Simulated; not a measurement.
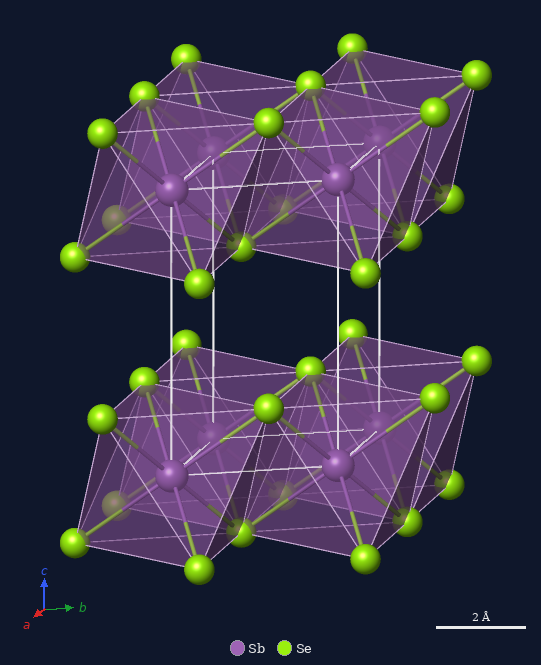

A polyhedral rendering, viewed slightly off an axis. The lines enclose the conventional unit cell; boundary atoms appear with their images. Some neighbours outside the box are added.

SbSe$_{2}$, cadmium iodide (CdI₂, 1T) type, space group P-3m1 (No. 164), a = 3.892 Å, b = 3.892 Å, c = 6.600 Å, α = 90.00°, β = 90.00°, γ = 120.00°. The model was built from a structure type filled with these elements by a generator (whether the compound takes this form wasn't checked). Earlier steps of the study may have refined or changed the cell and positions. It went into a calculation with the program.

This one geometry was computed with an electronic-structure code (DFT, plane waves, PAW) at three levels of theory: PBE with spin-orbit coupling, PBEsol and PBE.

Q: Which level gives the highest pressure at this volume, and what does that say about its equilibrium volume?

A: Highest: PBE with spin-orbit coupling (0.1 GPa) and PBE (0.0 GPa), which points to the largest equilibrium volume. Lowest, with the smallest volume: PBEsol (-2.5 GPa). Levels within 0.5 GPa of each other can't be told apart.

Q: How does the band gap change with the level of theory?

A: All levels give a metal.

Q: Collect the results in a table.

A:
| level | cutoff (eV) | k-mesh of the run's cell | gap (eV) | pressure (GPa) |
| --- | --- | --- | --- | --- |
| PBE with spin-orbit coupling | 420 | 12×12×8 | metal | 0.1 |
| PBEsol | 420 | 12×12×8 | metal | -2.5 |
| PBE | 420 | 12×12×8 | metal | 0.0 |

Gaps are taken on the k-mesh, the band path or extra points of each run.

Wall times with 3 atoms in the input: PBE single point, 64 s; PBEsol single point, 66 s; PBE single point with spin-orbit coupling, 4.1 min. They ran on one thread of Arm Neoverse V1. Launch command: `dft run input.yaml --threads 1 --pin off --max-ram 2560MiB --backend cpu --events-out ev --progress --plain --runs-dir out`. Each time covers all that its run computed. The hosts were shared, so the times are rough. The program was a development build.
